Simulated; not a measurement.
# Current across vacuum gaps: Ru(0001) / 4.0 Å vacuum / Ru(0001) and others, part 2 of 2

Aim: how fast does the conductance fall with the vacuum gap, starting from Ru(0001) / 4.0 Å vacuum / Ru(0001)?

unnamed code; plane-wave DFT, PBE, PAW files; density and current solved under bias between two reservoirs (Landauer), atoms on ideal sites; PAW set soft_1.

So far. Step 2 (The sweep at 4.0 Å): I/V at 0.4 V is 0.2404 G0 per cell. The conductance at 0 V is 1.3 times that: the 0 V transmission averaged over ±0.2 eV is 0.29; the step from there to 0.24 is the change of the transmission under bias.

## 3. Gap of 5.5 Å, plane to plane

The electrodes are moved to 5.5 Å; the physical settings stay.

The cell differs from the one that the last finished run ended in (c 65.101 → 66.601 Å).

The input, input.yaml:

```yaml
crystal:
  lattice:
    - [2.7058, 0.0, 0.0]
    - [-1.3529, 2.3432915376, 0.0]
    - [0.0, 0.0, 66.6009]
  atoms:
    - { symbol: Ru, position: [0.3333333333, 0.6666666667, 0.1051036848] }
    - { symbol: Ru, position: [0.6666666667, 0.3333333333, 0.1372496468] }
    - { symbol: Ru, position: [0.3333333333, 0.6666666667, 0.1693956088] }
    - { symbol: Ru, position: [0.6666666667, 0.3333333333, 0.2015415708] }
    - { symbol: Ru, position: [0.3333333333, 0.6666666667, 0.2336875328] }
    - { symbol: Ru, position: [0.6666666667, 0.3333333333, 0.2658334947] }
    - { symbol: Ru, position: [0.3333333333, 0.6666666667, 0.2979794567] }
    - { symbol: Ru, position: [0.6666666667, 0.3333333333, 0.3301254187] }
    - { symbol: Ru, position: [0.3333333333, 0.6666666667, 0.3622713807] }
    - { symbol: Ru, position: [0.6666666667, 0.3333333333, 0.3944173427] }
    - { symbol: Ru, position: [0.3333333333, 0.6666666667, 0.4265633047] }
    - { symbol: Ru, position: [0.6666666667, 0.3333333333, 0.4587092667] }
    - { symbol: Ru, position: [0.6666666667, 0.3333333333, 0.5412907333] }
    - { symbol: Ru, position: [0.3333333333, 0.6666666667, 0.5734366953] }
    - { symbol: Ru, position: [0.6666666667, 0.3333333333, 0.6055826573] }
    - { symbol: Ru, position: [0.3333333333, 0.6666666667, 0.6377286193] }
    - { symbol: Ru, position: [0.6666666667, 0.3333333333, 0.6698745813] }
    - { symbol: Ru, position: [0.3333333333, 0.6666666667, 0.7020205433] }
    - { symbol: Ru, position: [0.6666666667, 0.3333333333, 0.7341665053] }
    - { symbol: Ru, position: [0.3333333333, 0.6666666667, 0.7663124672] }
    - { symbol: Ru, position: [0.6666666667, 0.3333333333, 0.7984584292] }
    - { symbol: Ru, position: [0.3333333333, 0.6666666667, 0.8306043912] }
    - { symbol: Ru, position: [0.6666666667, 0.3333333333, 0.8627503532] }
    - { symbol: Ru, position: [0.3333333333, 0.6666666667, 0.8948963152] }
kpoints:
  mp_grid: { grid: [8, 8, 1] }
hamiltonian:
  xc: pbe
  pseudopotentials: { kind: paw, paw: { folder: soft_1 } }
scf:
  occupations: { method: fermi_dirac, width: 0.1 }
  max_iter: 80
output:
  current_voltage:
    leads: [[5, 7], [17, 19]]
    bias: [0.4, 0.8]
    kmesh: [18, 18]
    de: 0.036
    electrode_ends: [11, 12]
  write_potential: true
  write_density: true
  volumetric_format: npy
```

Command:

```console
$ dft run input.yaml --threads 4 --pin off --max-ram 15360MiB --backend cpu --events-out ev --progress --plain --runs-dir out
```

Numbers of over 12 decimals in the logs are rounded to 6 here.

Log:

```text
[...]
Crystal: 24 atoms, lattice volume = 422.282 Å³
Basis set: ecut = 420 eV, 8353 PW (Γ)
Bands: 231, of which v1, the nominal top of the filled ones, is band 192 counted from 1 (191 counted from 0)
Symmetry: 12 space group operations
[...]
k-points: 10 of 64 (time reversal used)
[...]
SCF iter   1: F=—  HF=-141101.151735 eV  |F-HF|=—  |Δ(HF+E_count)|=         —  Δρ=1.06e-1  dr2=9.89e1  ethr=3.10e-3  ⟨swp⟩=6.9  Hψ=8592  notcnv=0  defer=13
[...]
SCF iter  12: F=-141085.853422 eV  HF=-141085.853422 eV  |F-HF|=3.49e-10  |Δ(HF+E_count)|=   5.36e-9  Δρ=1.71e-6  dr2=1.42e-8  ethr=2.60e-11  ⟨swp⟩=2.0  Hψ=4068  notcnv=0
SCF 1 converged in 12 iterations: F = -141085.853422 eV  dr2 = 1.42e-8
[...]
bias +0 V, iteration  1: dr2 2.85e-1 eV, mean Fermi level 16.8578 eV
bias +0 V, iteration  2: dr2 8.48e-3 eV, mean Fermi level 16.8616 eV
bias +0 V, iteration  3: dr2 1.68e-3 eV, mean Fermi level 16.8606 eV
bias +0 V, iteration  4: dr2 1.49e-4 eV, mean Fermi level 16.8610 eV
bias +0 V, iteration  5: dr2 7.14e-6 eV, mean Fermi level 16.8611 eV
bias +0 V, iteration  6: dr2 9.67e-7 eV, mean Fermi level 16.8611 eV
bias +0 V, iteration  7: dr2 6.60e-8 eV, mean Fermi level 16.8611 eV
bias +0.4 V, iteration  1: dr2 4.00e2 eV, mean Fermi level 16.8749 eV
bias +0.4 V, iteration  2: dr2 9.96e1 eV, mean Fermi level 16.8655 eV
bias +0.4 V, iteration  3: dr2 3.71e0 eV, mean Fermi level 16.8626 eV
bias +0.4 V, iteration  4: dr2 8.11e-2 eV, mean Fermi level 16.8615 eV
bias +0.4 V, iteration  5: dr2 9.32e-3 eV, mean Fermi level 16.8617 eV
bias +0.4 V, iteration  6: dr2 1.27e-4 eV, mean Fermi level 16.8616 eV
bias +0.4 V, iteration  7: dr2 8.00e-5 eV, mean Fermi level 16.8615 eV
bias +0.4 V, iteration  8: dr2 1.73e-6 eV, mean Fermi level 16.8615 eV
bias +0.4 V, iteration  9: dr2 1.18e-7 eV, mean Fermi level 16.8615 eV
bias +0.4 V, iteration 10: dr2 2.40e-8 eV, mean Fermi level 16.8615 eV
bias +0.8 V, iteration  1: dr2 7.42e-2 eV, mean Fermi level 16.8631 eV
bias +0.8 V, iteration  2: dr2 3.85e-3 eV, mean Fermi level 16.8631 eV
bias +0.8 V, iteration  3: dr2 5.96e-4 eV, mean Fermi level 16.8630 eV
bias +0.8 V, iteration  4: dr2 6.63e-5 eV, mean Fermi level 16.8629 eV
bias +0.8 V, iteration  5: dr2 1.00e-5 eV, mean Fermi level 16.8629 eV
bias +0.8 V, iteration  6: dr2 7.78e-7 eV, mean Fermi level 16.8629 eV
bias +0.8 V, iteration  7: dr2 1.38e-7 eV, mean Fermi level 16.8629 eV
bias +0.8 V, iteration  8: dr2 9.98e-9 eV, mean Fermi level 16.8629 eV
transmission: 171 of 1702 steps passed
transmission: 341 of 1702 steps passed
[...]
transmission: 1702 of 1702 steps passed
[...]
SCF converged after 12 iterations
Free energy (F): -141085.853422 eV
[...]
Internal energy: -141085.121695 eV  (E = F + TS)
E sigma→0 (E₀):  -141085.487558 eV
Entropy (-TS):   -0.731727 eV (-30.489 meV/atom)
Fermi energy:    16.851349 eV
[...]
--- Band table (eV; the first three rows and the last of 10) ---
  k-point 0: bands = [... 188 lower, 15.7479, 15.8463, 15.8526, 15.8526, 15.8526, 15.8526, 16.1883, 16.1883, ... 35 higher]
  k-point 1: bands = [... 188 lower, 15.4421, 15.4424, 15.4890, 15.4890, 15.7457, 15.7457, 15.7784, 15.8517, ... 35 higher]
  k-point 2: bands = [... 188 lower, 16.1362, 16.1362, 16.2138, 16.2334, 16.2597, 16.2878, 16.3709, 16.3709, ... 35 higher]
  k-point 9: bands = [... 188 lower, 17.5046, 17.5177, 17.5241, 17.5348, 17.7729, 17.7731, 17.8085, 17.8091, ... 35 higher]
--- Current–voltage curve ---
[...]
electrodes : end at 30.55 and 36.05 Å
  density    : 415 bands, filled at a thermal energy of 1.000e-1 eV; current at 300 K
[...]
+0.4     1.5851e-6           1.6003e-6            1.5849e-6      2.5136e-10     +0.384           5.28e-3           56.0   10
[...]
At 0 V the conductance is 5.5688e-6 S, 8.7830e13 S/m².
```

Elapsed: 9 min, on 4 threads of Arm Neoverse V2, shared host; peak memory 4.3 GiB.

This step gave:

```yaml
free_energy: -141085.8534 eV
energy_at_zero_smearing: -141085.4876 eV
fermi_energy: 16.85 eV
conductance_at_0_v: 8.78e13 S/m²
conductance_at_0_v_per_cell: 0.07187 G₀
current_at_0p4_v: 1.59e-6 A
voltage_drop_at_0p4_v: 0.3839 V
current_at_0p8_v: 2.52e-6 A
voltage_drop_at_0p8_v: 0.7712 V
i_v_at_the_lowest_positive_bias_per_cell: 0.05114 G₀
```

Cell area 6.340 Å². Table of current through one cell, I by bias:

```
bias (V)  current through one cell, I (μA)
   0.000                                 0
   0.400                              1.59
   0.800                              2.52
```

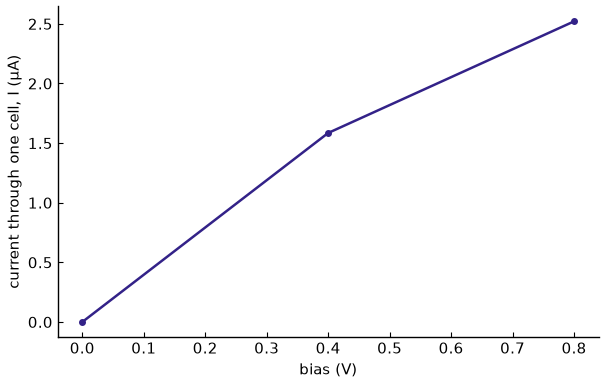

Current through one cell, I against bias.

Curves for up to five of the biases; the window between the two Fermi levels is ±V/2. The transmission per spin, zone mean by energy, zero at the mean Fermi level; read off at these points:

```csv
energy (eV),0 V,0.4 V,0.8 V
-0.684,-,-,0.0408
-0.612,-,-,0.0435
-0.540,-,-,0.0326
-0.432,-,0.0459,0.0534
-0.360,-,0.0542,0.0211
-0.288,0.0681,0.0523,0.0303
-0.252,0.0800,0.0550,0.0351
-0.216,0.0706,0.0579,0.0477
-0.108,0.0691,0.0549,0.0499
-0.072,0.0814,0.0539,0.0470
-0.036,0.0630,0.0542,0.0478
0.000,0.0860,0.0582,0.0507
0.036,0.0741,0.0525,0.0518
0.108,0.0549,0.0432,0.0420
0.216,0.0301,0.0385,0.0339
0.288,0.0323,0.0337,0.0284
0.360,-,0.0283,0.0233
0.432,-,0.0356,0.0308
0.540,-,-,0.0258
0.612,-,-,0.0382
0.684,-,-,0.0303
```

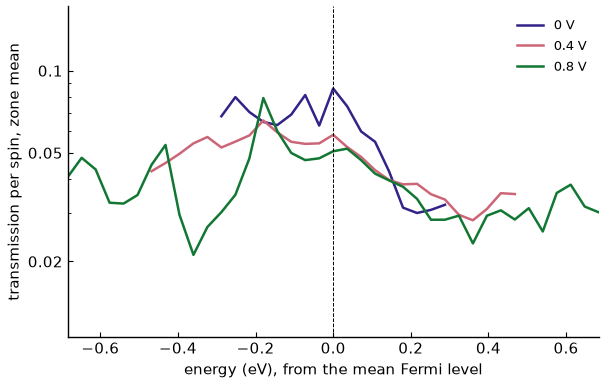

Transmission per spin, zone mean, plotted against energy.

The open channels of the leads at 0 V, zone mean by energy, zero at the Fermi level:

```
energy (eV)  channels left  channels right
     -0.288           1.34            1.34
     -0.252           1.34            1.34
     -0.216           1.38            1.38
     -0.180           1.41            1.41
     -0.144           1.52            1.52
     -0.108           1.45            1.45
     -0.072           1.45            1.45
     -0.036           1.43            1.43
      0.000           1.41            1.41
      0.036           1.41            1.41
      0.072           1.41            1.41
      0.108           1.41            1.41
      0.144           1.40            1.40
      0.180           1.28            1.28
      0.216           1.30            1.30
      0.252           1.30            1.30
      0.288           1.27            1.27
```

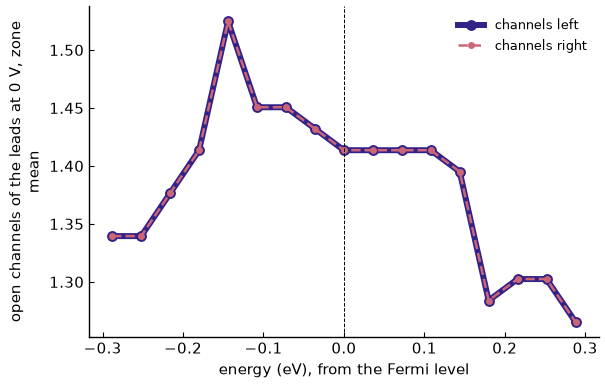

Open channels of the leads at 0 V, zone mean against energy.

The Hartree potential energy less that at 0 V, planar mean by z:

| z (Å) | 0.4 V (eV) | 0.8 V (eV) |
| --- | --- | --- |
| 5 | 0.185 | 0.372 |
| 10 | 0.200 | 0.402 |
| 15 | 0.198 | 0.397 |
| 20 | 0.194 | 0.390 |
| 25 | 0.189 | 0.380 |
| 30 | 0.193 | 0.385 |
| 35 | -0.185 | -0.387 |
| 40 | -0.192 | -0.387 |
| 45 | -0.193 | -0.387 |
| 50 | -0.194 | -0.388 |
| 55 | -0.199 | -0.397 |
| 60 | -0.200 | -0.399 |
| 65 | -0.0634 | -0.122 |

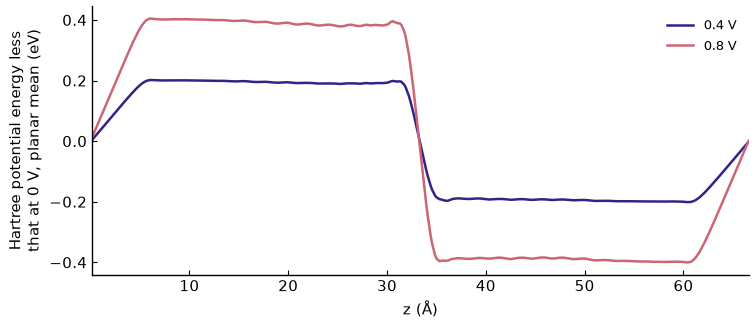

Hartree potential energy less that at 0 V, planar mean, plotted against z.

I/V at 0.4 V is 0.05114 G0 per cell, against 0.2404 at 4 Å. The conductance at 0 V is 1.4 times that: the 0 V transmission averaged over ±0.2 eV is 0.063; the step from there to 0.051 is the change of the transmission under bias.

By hand for the two widest gaps: β = ln(0.240/0.0511) / (5.5 − 4) Å = 1.03 Å⁻¹, and ħ²β²/8m = 0.9525 eV Å² × β² = 1.01 eV.

## 4. Differences of the sweep at 4.0 Å

This step: plane-wave DFT, PBE, PAW files; density and current solved under bias between two reservoirs (Landauer), differences of the sweep; PAW set soft_1.

Table of dI/dV by differences by bias:

| bias (V) | dI/dV by differences (G0 a cell) |
| --- | --- |
| 0.200 | 0.240 |
| 0.600 | 0.216 |

## 5. Differences of the sweep at 5.5 Å

The dI/dV by differences by bias:

| bias (V) | dI/dV by differences (G0 a cell) |
| --- | --- |
| 0.200 | 0.0511 |
| 0.600 | 0.0302 |

## 6. The decay with the gap

This step: plane-wave DFT, PBE, PAW files; density and current solved under bias between two reservoirs (Landauer), atoms on ideal sites; fit of ln against the gap; PAW set soft_1.

Table of conductance at 0 V by gap:

```
gap (Å)  conductance at 0 V (S/m²)
  4.000                     3.8e14
  5.500                     8.8e13
```

Table of current at 0.8 V by gap:

| gap (Å) | current at 0.8 V (μA) |
| --- | --- |
| 4.000 | 14.2 |
| 5.500 | 2.52 |

## 7. Outcome

| Property | Result |
| --- | --- |
| I/V at 0.4 V, gap 4 Å | 0.2404 G0 per cell |
| I/V at 0.4 V, gap 5.5 Å | 0.05114 G0 per cell |
| decay constant β between the two widest gaps | 1.03 Å⁻¹ |
| apparent barrier ħ²β²/8m from the widest gaps | 1.01 eV |

Between the two widest gaps the current (at 0.4 V) falls by a factor of 2.8 per ångström (β = 1.0 Å⁻¹), an apparent barrier of 1.0 eV. The gaps are counted from plane to plane of nuclei. That is far under a work function; overlap of the surface potentials can't be assumed to explain it, and resonant states of the two faces may carry the current. The conductance at 0 V is 1.3 times I/V at 4 Å and 1.4 times I/V at 5.5 Å. At 5.5 Å the 0 V transmission averaged over ±0.2 eV is 0.063; the step from there to 0.051 is the change of the transmission under bias. The decay is taken from the current. At 0.8 V the share of the bias that falls between the cuts in the two leads rises from 75 % at 4 Å to 96.4 % at 5.5 Å. On every other k-point the current at 4 Å differs by up to 3.6 % (at 0.4 V), a sign, though no proof, that the mesh serves.

[Logs are printed without paths, hosts, clocks, repeated set-up lines and the standing remarks that a program may print on its own settings, such as how far it seeks lower states.]

[Hosts, paths, dates, database ids (printed as entryN), source tags and the programs' standing remarks are cut or masked in the printed files.]
